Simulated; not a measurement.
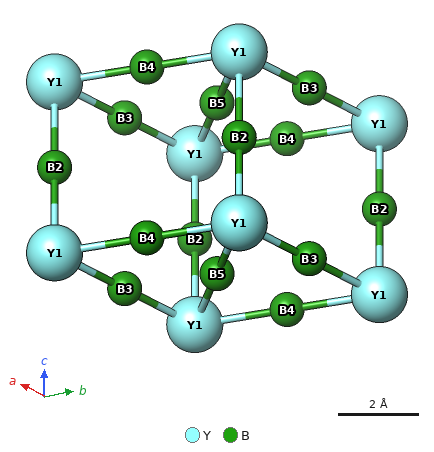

Starting structure of crystalline YB$_{4}$ (a generated structure, set up in P6/mmm). A ball-and-stick model of the cell of the calculation, seen from a free direction.

Method: DFT PBE, scalar-relativistic, plane waves, PAW.

Input
```yaml
crystal:
  lattice:
    - [4.8199789121, 0.0, 0.0]
    - [-2.409989456, 4.1742241836, 0.0]
    - [0.0, 0.0, 5.0842685987]
  atoms:
    - { symbol: "Y", position: [0.0, 0.0, 0.0] }
    - { symbol: B, position: [0.0, 0.0, 0.5] }
    - { symbol: B, position: [0.5, 0.0, 0.0] }
    - { symbol: B, position: [0.0, 0.5, 0.0] }
    - { symbol: B, position: [0.5, 0.5, 0.0] }
basis:
  ecutwfc: 420
kpoints:
  mp_grid: { grid: [12, 12, 8] }
hamiltonian:
  xc: pbe
scf:
  occupations: { method: gaussian, width: 0.1 }
output:
  forces: true
  stress: true
  eigenvalues: true
relax:
  adjacent_minimum: "off"
  f_tol: 0.01
  max_steps: 80
  cell: { stress_tol: 0.05 }
```

Launched with:
```bash
dft run input.yaml --threads 1 --pin off --max-ram 2560MiB --backend cpu --events-out ev --progress --plain --runs-dir out
```

Question: What does the optimiser find from here?

Answer: Over 1 accepted move (2 points after the start) the energy falls by 0.3 meV per atom. All forces vanish by symmetry, so only the cell relaxes. The pressure goes from −0.23 to −0.04 GPa. At 1 point the geometry stayed and the basis and grid were re-selected for the new cell (energy shift of 0.1 meV per atom at most each time). No atom moves by more than 0.005 Å relative to the cell. Cell: a = b 4.820 → 4.818 Å (0.0 %), c 5.084 → 5.044 Å (−0.8 %). Volume −0.9 %. Among the contacts that change: Y1–B2 2.542 → 2.522 Å. The space group stays P6/mmm (No. 191). The run took 55 s on 1 thread of Intel(R) Xeon(R) Processor @ 2.50GHz (Skylake/Cascade Lake), on a shared host, peak memory 0.49 GiB.

Step by step:

```json
{"step": "0", "E − E(0), meV/atom": "0.00", "pressure, GPa": "-0.23", "volume, Å³/atom": "20.459", "note": ""}
{"step": "1", "E − E(0), meV/atom": "-0.37", "pressure, GPa": "-0.04", "volume, Å³/atom": "20.279", "note": ""}
{"step": "2", "E − E(0), meV/atom": "-0.31", "pressure, GPa": "-0.04", "volume, Å³/atom": "20.279", "note": "same geometry, new basis"}
```

The structure at the end:

```
Y B
1.0
     4.81802    0.00000    0.00000
    -2.40901    4.17253    0.00000
     0.00000    0.00000    5.04375
Y B
1 4
Direct
  0.00000 0.00000 0.00000
  0.00000 0.00000 0.50000
  0.50000 0.00000 0.00000
  0.00000 0.50000 0.00000
  0.50000 0.50000 0.00000
```
